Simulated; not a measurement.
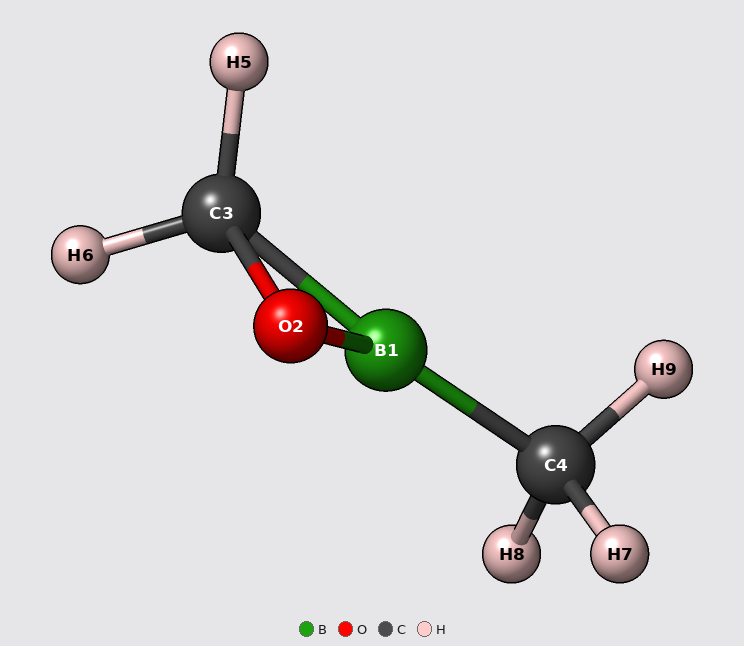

Harmonic vibrations computed with RKS PBE0-D4/def2-TZVP at a stationary point of the same level.

Question: Minimum or transition state?

Answer: A minimum: no imaginary frequency, and the lowest mode lies at 81 cm⁻¹.

Question: How many vibrational modes are there, and where do they lie?

Answer: 21 modes: 81, 301, 309, 648, 776, 843, 863, 953, 1048, 1105, 1216, 1314, 1445, 1451, 1466, 1611, 3050, 3112, 3116, 3143, 3192 cm⁻¹.

Time and hardware: the PBE0-D4/def2-TZVP vibrational analysis behind this (9 atoms in its input) took 50 s of wall time on 4 threads of Arm Neoverse V2. The host was shared with other jobs. The program was a development build.
